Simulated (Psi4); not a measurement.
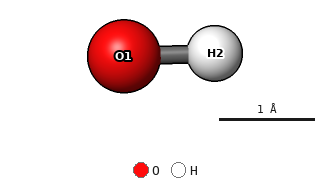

Figure 1. The input geometry (ball-and-stick view, seen at a tilt; atoms are numbered from 1 in the order of the input). Bond lengths as drawn: H–O 0.96 Å.

HO: frequency calculation (part 1 of 2)

System: HO, multiplicity 2, SMILES [OH].
Method: HF/cc-pVDZ, UHF (Psi4 1.11).

The geometry was optimised with hf/cc-pVDZ.

## Log
```
Psi4 1.11 release

  Memory set to   1.490 GiB by Python driver.

gradient() will perform analytic gradient computation.

   => Loading Basis Set <=

    Name: CC-PVDZ
    Role: ORBITAL
    Keyword: BASIS

         ---------------------------------------------------------
                                   SCF
                              UHF Reference
                        1 Threads,   1525 MiB Core
         ---------------------------------------------------------

  ==> Geometry <==

    Molecular point group: c1
    Full point group: C_inf_v

    Geometry (in Angstrom), charge = 0, multiplicity = 2:

       Center              X                  Y                   Z               Mass
    ------------   -----------------  -----------------  -----------------  -----------------
         O           -0.000000000000     0.000000000000     0.056765366036    15.994914619570
         H            0.000000000000    -0.000000000000    -0.900907552452     1.007825032230

  Running in c1 symmetry.

  Rotational constants: A = ************  B =     19.38715  C =     19.38715 [cm^-1]
  Rotational constants: A = ************  B = 581212.06924  C = 581212.06924 [MHz]
  Nuclear repulsion =    4.420525634205655

  Charge       = 0
  Multiplicity = 2
  Electrons    = 9
  Nalpha       = 5
  Nbeta        = 4

  ==> Algorithm <==

  SCF Algorithm Type is DF.
  DIIS enabled.
  MOM disabled.
  Fractional occupation disabled.
  Guess Type is SAD.
  Energy threshold   = 1.00e-08
  Density threshold  = 1.00e-08
  Integral threshold = 1.00e-12

  ==> Primary Basis <==

  Basis Set: CC-PVDZ
    Blend: CC-PVDZ
    Number of shells: 9
    Number of basis functions: 19
    Number of Cartesian functions: 20
    Spherical Harmonics?: true
    Max angular momentum: 2

   => Loading Basis Set <=

    Name: (CC-PVDZ AUX)
    Role: JKFIT
    Keyword: DF_BASIS_SCF

  ==> Integral Setup <==

  DFHelper Memory: AOs need 0.000 GiB; user supplied 1.118 GiB.
  SCF_SUBTYPE=INCORE selected. In-core MEM_DF algorithm will be used.
  Using in-core AOs.

  ==> MemDFJK: Density-Fitted J/K Matrices <==

    J tasked:                   Yes
    K tasked:                   Yes
    wK tasked:                   No
    Memory [MiB]:              1144
    Algorithm:                 Core
    Schwarz Cutoff:           1E-12
    Mask sparsity (%):       0.0000
    Fitting Condition:        1E-10

   => Auxiliary Basis Set <=

  Basis Set: (CC-PVDZ AUX)
    Blend: CC-PVDZ-JKFIT
    Number of shells: 33
    Number of basis functions: 93
    Number of Cartesian functions: 106
    Spherical Harmonics?: true
    Max angular momentum: 3

  Minimum eigenvalue in the overlap matrix is 4.9538475119E-02.
  Reciprocal condition number of the overlap matrix is 1.6838214578E-02.
    Using symmetric orthogonalization.

  ==> Pre-Iterations <==

  SCF Guess: Superposition of Atomic Densities via on-the-fly atomic UHF (no occupation information).

   -------------------------
    Irrep   Nso     Nmo
   -------------------------
     A         19      19
   -------------------------
    Total      19      19
   -------------------------

  ==> Iterations <==

                           Total Energy        Delta E     RMS |[F,P]|

   @DF-UHF iter SAD:   -74.66344927014268   -7.46634e+01   0.00000e+00
   @DF-UHF iter   1:   -75.37316860087599   -7.09719e-01   1.08101e-02 ADIIS/DIIS
   @DF-UHF iter   2:   -75.39179433374832   -1.86257e-02   3.55642e-03 ADIIS/DIIS
   @DF-UHF iter   3:   -75.39361615281688   -1.82182e-03   1.08295e-03 ADIIS/DIIS
   @DF-UHF iter   4:   -75.39391597375929   -2.99821e-04   3.53519e-04 ADIIS/DIIS
   @DF-UHF iter   5:   -75.39396304557459   -4.70718e-05   1.44945e-04 ADIIS/DIIS
   @DF-UHF iter   6:   -75.39397480732254   -1.17617e-05   5.25966e-05 DIIS
   @DF-UHF iter   7:   -75.39397685829081   -2.05097e-06   1.37811e-05 DIIS
   @DF-UHF iter   8:   -75.39397699062681   -1.32336e-07   3.00145e-06 DIIS
   @DF-UHF iter   9:   -75.39397699481370   -4.18689e-09   5.51795e-07 DIIS
   @DF-UHF iter  10:   -75.39397699494430   -1.30598e-10   5.29717e-08 DIIS
   @DF-UHF iter  11:   -75.39397699494545   -1.15108e-12   6.07551e-09 DIIS
  Energy and wave function converged.

  ==> Post-Iterations <==

   @Spin Contamination Metric:   4.457519502E-03
   @S^2 Expected:                7.500000000E-01
   @S^2 Observed:                7.544575195E-01
   @S   Expected:                5.000000000E-01
   @S   Observed:                5.000000000E-01

    Orbital Energies [Eh]
    ---------------------

    Alpha Occupied:

       1A    -20.625254     2A     -1.377978     3A     -0.669944
       4A     -0.639028     5A     -0.545455

    Alpha Virtual:

       6A      0.186830     7A      0.804261     8A      1.102036
       9A      1.144903    10A      1.163800    11A      1.517175
      12A      1.539040    13A      1.640706    14A      2.410361
      15A      2.875845    16A      2.877005    17A      3.221447
      18A      3.282160    19A      3.991929

    Beta Occupied:

       1A    -20.585399     2A     -1.223134     3A     -0.626777
       4A     -0.499730

    Beta Virtual:

       5A      0.137152     6A      0.198404     7A      0.816057
       8A      1.166689     9A      1.187774    10A      1.305184
      11A      1.536427    12A      1.548206    13A      1.686119
      14A      2.435399    15A      2.996873    16A      2.998378
      17A      3.298365    18A      3.323209    19A      4.025719

    Final Occupation by Irrep:
              A
    DOCC [     4 ]
    SOCC [     1 ]
    NA   [     5 ]
    NB   [     4 ]

  @DF-UHF Final Energy:   -75.39397699494545

   => Energetics <=

    Nuclear Repulsion Energy =              4.4205256342056547
    One-Electron Energy =                -112.8363070685967386
    Two-Electron Energy =                  33.0218044394456385
    Total Energy =                        -75.3939769949454330

  UHF NO Occupations:
  HONO-2 :    3  A 1.9995372
  HONO-1 :    4  A 1.9984001
  HONO-0 :    5  A 1.0000000
  LUNO+0 :    6  A 0.0015999
  LUNO+1 :    7  A 0.0004628
  LUNO+2 :    8  A 0.0001673
  LUNO+3 :    9  A 0.0000002

Computation Completed

Properties will be evaluated at   0.000000,   0.000000,   0.000000 [a0]

Properties computed using the SCF density matrix

 Multipole Moments:

 ------------------------------------------------------------------------------------
     Multipole            Electronic (a.u.)      Nuclear  (a.u.)        Total (a.u.)
 ------------------------------------------------------------------------------------

 L = 1.  Multiply by 2.5417464519 to convert [e a0] to [Debye]
 Dipole X            :          0.0000000            0.0000000            0.0000000
 Dipole Y            :          0.0000000           -0.0000000            0.0000000
 Dipole Z            :          0.1383425           -0.8443006           -0.7059581
 Magnitude           :                                                    0.7059581

 ------------------------------------------------------------------------------------

	total time  =          0 seconds =       0.00 minutes

         ------------------------------------------------------------
                                   SCF GRAD
         ------------------------------------------------------------

  ==> Geometry <==

    Molecular point group: c1
    Full point group: C_inf_v

    Geometry (in Angstrom), charge = 0, multiplicity = 2:

       Center              X                  Y                   Z               Mass
    ------------   -----------------  -----------------  -----------------  -----------------
         O           -0.000000000000     0.000000000000     0.056765366036    15.994914619570
         H            0.000000000000    -0.000000000000    -0.900907552452     1.007825032230

  Nuclear repulsion =    4.420525634205655

  ==> Basis Set <==

  Basis Set: CC-PVDZ
    Blend: CC-PVDZ
    Number of shells: 9
    Number of basis functions: 19
    Number of Cartesian functions: 20
    Spherical Harmonics?: true
    Max angular momentum: 2

  ==> DFJKGrad: Density-Fitted SCF Gradients <==

    Gradient:                    1
    J tasked:                  Yes
    K tasked:                  Yes
    wK tasked:                  No
    Integrals threads:           1
    Memory [MiB]:             1144
    Schwarz Cutoff:          1E-12
    Fitting Condition:       1E-10

   => Auxiliary Basis Set <=

  Basis Set: (CC-PVDZ AUX)
    Blend: CC-PVDZ-JKFIT
    Number of shells: 33
    Number of basis functions: 93
    Number of Cartesian functions: 106
    Spherical Harmonics?: true
    Max angular momentum: 3

  -Total Gradient:
     Atom            X                  Y                   Z
    ------   -----------------  -----------------  -----------------
       1        0.000000000000     0.000000000000    -0.000207462330
       2       -0.000000000000    -0.000000000000     0.000207462330

	total time  =          0 seconds =       0.00 minutes

  Based on options and gradient (rms=1.20E-04), recommend projecting translations and projecting rotations.
hessian() will perform analytic frequency computation.

   => Loading Basis Set <=

    Name: CC-PVDZ
    Role: ORBITAL
    Keyword: BASIS

         ---------------------------------------------------------
                                   SCF
                              UHF Reference
                        1 Threads,   1525 MiB Core
         ---------------------------------------------------------

  ==> Geometry <==

    Molecular point group: c1
    Full point group: C_inf_v

    Geometry (in Angstrom), charge = 0, multiplicity = 2:

       Center              X                  Y                   Z               Mass
    ------------   -----------------  -----------------  -----------------  -----------------
         O           -0.000000000000     0.000000000000     0.056765366036    15.994914619570
         H            0.000000000000    -0.000000000000    -0.900907552452     1.007825032230

  Running in c1 symmetry.

  Rotational constants: A = ************  B =     19.38715  C =     19.38715 [cm^-1]
  Rotational constants: A = ************  B = 581212.06924  C = 581212.06924 [MHz]
  Nuclear repulsion =    4.420525634205655

  Charge       = 0
  Multiplicity = 2
  Electrons    = 9
  Nalpha       = 5
  Nbeta        = 4

  ==> Algorithm <==

  SCF Algorithm Type is DF.
  DIIS enabled.
  MOM disabled.
  Fractional occupation disabled.
  Guess Type is SAD.
  Energy threshold   = 1.00e-08
  Density threshold  = 1.00e-08
  Integral threshold = 1.00e-12

  ==> Primary Basis <==

  Basis Set: CC-PVDZ
    Blend: CC-PVDZ
    Number of shells: 9
    Number of basis functions: 19
    Number of Cartesian functions: 20
    Spherical Harmonics?: true
    Max angular momentum: 2

   => Loading Basis Set <=

    Name: (CC-PVDZ AUX)
    Role: JKFIT
    Keyword: DF_BASIS_SCF

  ==> Integral Setup <==

  DFHelper Memory: AOs need 0.000 GiB; user supplied 1.118 GiB.
  SCF_SUBTYPE=INCORE selected. In-core MEM_DF algorithm will be used.
  Using in-core AOs.

  ==> MemDFJK: Density-Fitted J/K Matrices <==

    J tasked:                   Yes
    K tasked:                   Yes
    wK tasked:                   No
    Memory [MiB]:              1144
    Algorithm:                 Core
    Schwarz Cutoff:           1E-12
    Mask sparsity (%):       0.0000
    Fitting Condition:        1E-10

   => Auxiliary Basis Set <=

  Basis Set: (CC-PVDZ AUX)
    Blend: CC-PVDZ-JKFIT
    Number of shells: 33
    Number of basis functions: 93
    Number of Cartesian functions: 106
    Spherical Harmonics?: true
    Max angular momentum: 3

  Minimum eigenvalue in the overlap matrix is 4.9538475119E-02.
  Reciprocal condition number of the overlap matrix is 1.6838214578E-02.
    Using symmetric orthogonalization.

  ==> Pre-Iterations <==

  SCF Guess: Superposition of Atomic Densities via on-the-fly atomic UHF (no occupation information).

   -------------------------
    Irrep   Nso     Nmo
   -------------------------
     A         19      19
   -------------------------
    Total      19      19
   -------------------------

  ==> Iterations <==

                           Total Energy        Delta E     RMS |[F,P]|

   @DF-UHF iter SAD:   -74.66344927014268   -7.46634e+01   0.00000e+00
   @DF-UHF iter   1:   -75.37316860087611   -7.09719e-01   1.08101e-02 ADIIS/DIIS
   @DF-UHF iter   2:   -75.39179433374829   -1.86257e-02   3.55642e-03 ADIIS/DIIS
   @DF-UHF iter   3:   -75.39361615281690   -1.82182e-03   1.08295e-03 ADIIS/DIIS
   @DF-UHF iter   4:   -75.39391597375931   -2.99821e-04   3.53519e-04 ADIIS/DIIS
   @DF-UHF iter   5:   -75.39396304557462   -4.70718e-05   1.44945e-04 ADIIS/DIIS
   @DF-UHF iter   6:   -75.39397480732246   -1.17617e-05   5.25966e-05 DIIS
   @DF-UHF iter   7:   -75.39397685829080   -2.05097e-06   1.37811e-05 DIIS
   @DF-UHF iter   8:   -75.39397699062680   -1.32336e-07   3.00145e-06 DIIS
   @DF-UHF iter   9:   -75.39397699481376   -4.18696e-09   5.51795e-07 DIIS
   @DF-UHF iter  10:   -75.39397699494432   -1.30569e-10   5.29717e-08 DIIS
   @DF-UHF iter  11:   -75.39397699494539   -1.06581e-12   6.07551e-09 DIIS
  Energy and wave function converged.

  ==> Post-Iterations <==
```

Time and hardware: the Psi4 run behind this (2 atoms in its input) took 1.8 s of wall time on one thread of AMD EPYC 9R45 (Zen 5). The command was `psi4 ho.inp ho.out -n 1`. The host was shared with other jobs, which can slow a run.
